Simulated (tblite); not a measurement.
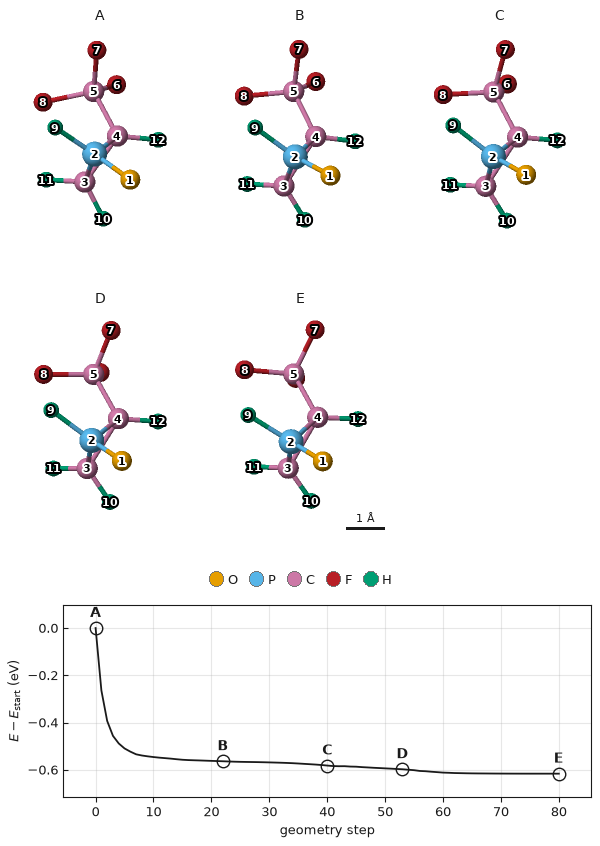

Frames of a relaxation of C3H4F3OP, marked on the history of the run. Style: ball-and-stick. Shown from a free direction.

Method: GFN2-xTB geometry optimisation, gas phase (tblite). 

> What happens along the run?

F8 moves most after the best rigid fit: 0.81 Å. By element the largest moves are F 0.81 Å, H 0.35 Å, O 0.24 Å, P 0.15 Å, C 0.13 Å. Near-neighbour distances that change, for instance: C3–C4 1.497 → 1.564 Å, C5–F8 1.407 → 1.345 Å, O1–P2 1.503 → 1.458 Å, C3–H11 1.124 → 1.080 Å. Among the angles between lasting bonds that change: C4–P2–H9 119.9° → 109.2°, F6–C5–F7 113.8° → 106.4°, C3–P2–H9 118.6° → 111.8°. Groups turn about C4–C5 by about 40°. Over 80 geometry steps the energy falls by 0.616 eV. From step 0 to 22: F8 moves most (0.19 Å), energy −0.564 eV. From step 22 to 40: F8 moves most (0.30 Å), energy −0.018 eV. From step 40 to 53: F atoms move most (0.25 Å), energy −0.016 eV. From step 53 to 80: F7 moves most (0.22 Å), energy −0.019 eV.

| step | E − E(0), eV |
| --- | --- |
| 0 | 0.0000 |
| 1 | -0.2641 |
| 2 | -0.3932 |
| 3 | -0.4564 |
| 4 | -0.4886 |
| 5 | -0.5096 |
| 6 | -0.5231 |
| 7 | -0.5345 |
| 8 | -0.5395 |
| 9 | -0.5430 |
| 10 | -0.5461 |
| 14 | -0.5553 |
| 17 | -0.5597 |
| 21 | -0.5631 |
| 25 | -0.5663 |
| 28 | -0.5675 |
| 32 | -0.5701 |
| 36 | -0.5748 |
| 39 | -0.5797 |
| 43 | -0.5847 |
| 47 | -0.5900 |
| 51 | -0.5952 |
| 54 | -0.5997 |
| 58 | -0.6082 |
| 62 | -0.6137 |
| 65 | -0.6151 |
| 69 | -0.6159 |
| 73 | -0.6163 |
| 76 | -0.6164 |
| 80 | -0.6164 |

Time and hardware: the GFN2-xTB geometry optimisation behind this (12 atoms in its input) took 0.35 s (wall time) on one thread of Arm Neoverse V2, with a peak memory of 0.18 GiB. The host was shared, so the time is rough.
